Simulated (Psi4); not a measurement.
**Single-point calculation, with input and output: AlNH$_{3}$**

- system: AlNH$_{3}$, multiplicity 2
- method: HF/pcseg-0, UHF (Psi4 1.11)

A bond length was changed on purpose from its optimised value. The run did not end well.

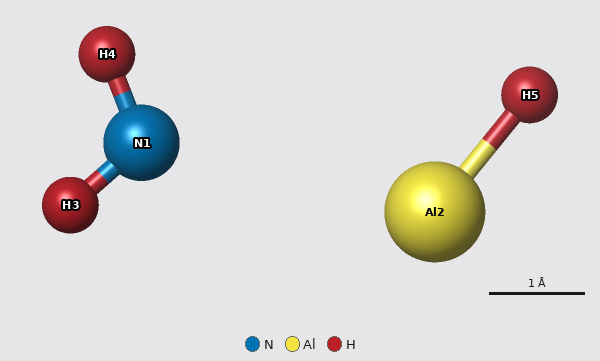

The structure as given in the input (ball-and-stick view, seen on its broad side; atoms are numbered from 1 in the order of the input). Sticks mark near contacts.

The input (job.inp):
```
memory 1600 MB

molecule m {
  0 2
  N     -0.879168    -1.856573     0.218540
  Al     0.836600     0.833900     0.120800
  H     -0.614068    -2.701073     0.698940
  H     -1.772868    -1.978573    -0.233960
  H      0.191800     2.041400    -0.715400
  symmetry c1
}

set globals {
  basis pcseg-0
  reference uhf
  puream true
  scf_type pk
  maxiter 150
}

E, wfn = energy("scf", return_wfn=True)
```

Launched with:
```bash
psi4 -n 1 job.inp job.out
```

What the program printed:
```
Psi4 1.11 release

   => Loading Basis Set <=

    Name: PCSEG-0
    Role: ORBITAL
    Keyword: BASIS

         ---------------------------------------------------------
                                   SCF
                              UHF Reference
                        1 Threads,   1525 MiB Core
         ---------------------------------------------------------

  ==> Geometry <==

    Molecular point group: c1
    Full point group: C1

    Geometry (in Angstrom), charge = 0, multiplicity = 2:

       Center              X                  Y                   Z               Mass
    ------------   -----------------  -----------------  -----------------  -----------------
         N           -1.062075006217    -1.716673385524     0.080673929708    14.003074004430
         AL           0.653692993783     0.973799614476    -0.017066070292    26.981538530000
         H           -0.796975006217    -2.561173385524     0.561073929708     1.007825032230
         H           -1.955775006217    -1.838673385524    -0.371826070292     1.007825032230
         H            0.008892993783     2.181299614476    -0.853266070292     1.007825032230

  Running in c1 symmetry.

  Rotational constants: A =      5.00870  B =      0.15131  C =      0.14687 [cm^-1]
  Rotational constants: A = 150156.94138  B =   4536.19918  C =   4403.18034 [MHz]
  Nuclear repulsion =   31.722843331337085

  Charge       = 0
  Multiplicity = 2
  Electrons    = 23
  Nalpha       = 12
  Nbeta        = 11

  ==> Algorithm <==

  SCF Algorithm Type is PK.
  DIIS enabled.
  MOM disabled.
  Fractional occupation disabled.
  Guess Type is SAD.
  Energy threshold   = 1.00e-06
  Density threshold  = 1.00e-06
  Integral threshold = 1.00e-12

  ==> Primary Basis <==

  Basis Set: PCSEG-0
    Blend: PCSEG-0
    Number of shells: 18
    Number of basis functions: 28
    Number of Cartesian functions: 28
    Spherical Harmonics?: true
    Max angular momentum: 1

  ==> Integral Setup <==

  Using in-core PK algorithm.
   Calculation information:
      Number of atoms:                   5
      Number of AO shells:              18
      Number of primitives:             33
      Number of atomic orbitals:        28
      Number of basis functions:        28

      Integral cutoff                 1.00e-12
      Number of threads:                 1

  Performing in-core PK
  Using 165242 doubles for integral storage.
  We computed 12743 shell quartets total.
  Whereas there are 14706 unique shell quartets.

  ==> DiskJK: Disk-Based J/K Matrices <==

    J tasked:                  Yes
    K tasked:                  Yes
    wK tasked:                  No
    Memory [MiB]:             1144
    Schwarz Cutoff:          1E-12

  Minimum eigenvalue in the overlap matrix is 5.3269359415E-02.
  Reciprocal condition number of the overlap matrix is 1.5117404720E-02.
    Using symmetric orthogonalization.

  ==> Pre-Iterations <==

  SCF Guess: Superposition of Atomic Densities via on-the-fly atomic UHF (no occupation information).

   -------------------------
    Irrep   Nso     Nmo
   -------------------------
     A         28      28
   -------------------------
    Total      28      28
   -------------------------

  ==> Iterations <==

                        Total Energy        Delta E     RMS |[F,P]|

   @UHF iter SAD:  -296.38058367453459   -2.96381e+02   0.00000e+00
   @UHF iter   1:  -297.24904161783326   -8.68458e-01   2.04518e-02 DIIS/ADIIS
   @UHF iter   2:  -296.27708341610338    9.71958e-01   4.10451e-02 DIIS/ADIIS
   @UHF iter   3:  -297.41639120830109   -1.13931e+00   3.83958e-03 DIIS/ADIIS
   @UHF iter   4:  -297.43421683094937   -1.78256e-02   1.42868e-03 DIIS/ADIIS
   @UHF iter   5:  -297.43836023123004   -4.14340e-03   6.68300e-04 DIIS/ADIIS
   @UHF iter   6:  -297.44040710781087   -2.04688e-03   5.61615e-04 DIIS/ADIIS
   @UHF iter   7:  -297.44116772888691   -7.60621e-04   5.94064e-04 DIIS/ADIIS
   @UHF iter   8:  -297.43805488344401    3.11285e-03   4.02502e-04 DIIS/ADIIS
   @UHF iter   9:  -297.43706689012970    9.87993e-04   3.11985e-04 DIIS/ADIIS
[... 131 lines of further cycles ...]
   @UHF iter 141:  -297.43673125588759   -3.25968e-04   2.05516e-04 DIIS/ADIIS
   @UHF iter 142:  -297.43682028114625   -8.90253e-05   2.49987e-04 DIIS/ADIIS
   @UHF iter 143:  -297.43691493568321   -9.46545e-05   2.89374e-04 DIIS/ADIIS
   @UHF iter 144:  -297.43711139765094   -1.96462e-04   3.79495e-04 DIIS/ADIIS
   @UHF iter 145:  -297.43690152495873    2.09873e-04   2.75211e-04 DIIS/ADIIS
   @UHF iter 146:  -297.43677252453841    1.29000e-04   2.26541e-04 DIIS/ADIIS
   @UHF iter 147:  -297.43768732738505   -9.14803e-04   6.63117e-04 DIIS/ADIIS
   @UHF iter 148:  -297.43681719349428    8.70134e-04   2.35435e-04 DIIS/ADIIS
   @UHF iter 149:  -297.43658138087432    2.35813e-04   1.70922e-04 DIIS/ADIIS
   @UHF iter 150:  -297.43553075439780    1.05063e-03   4.71058e-04 DIIS/ADIIS

PsiException: Could not converge SCF iterations in 150 iterations.

  Failed to converge.

psi4.driver.p4util.exceptions.SCFConvergenceError: Could not converge SCF iterations in 150 iterations.

Printing out the relevant lines from the Psithon --> Python processed input file:
    core.set_global_option("BASIS", "pcseg-0")
    core.set_global_option("REFERENCE", "uhf")
    core.set_global_option("PUREAM", "true")
    core.set_global_option("SCF_TYPE", "pk")
    core.set_global_option("MAXITER", 150)
--> E, wfn = energy("scf", return_wfn=True)

!-------------------------------------------------------!
!                                                       !
!  Could not converge SCF iterations in 150 iterations. !
!                                                       !
!-------------------------------------------------------!

    Psi4 run time: 0:00:01.87
```

What the run reported:

```csv
quantity,value
outcome,not converged
hardware,"1 thread of Intel Xeon @ 2.50GHz (Skylake/Cascade Lake), 16 GiB of memory available, shared host"
wall time,3.3 s
peak memory,0.18 GiB
```

The run did not converge: “Could not converge SCF iterations in 150 iterations.” Its last values are not results.
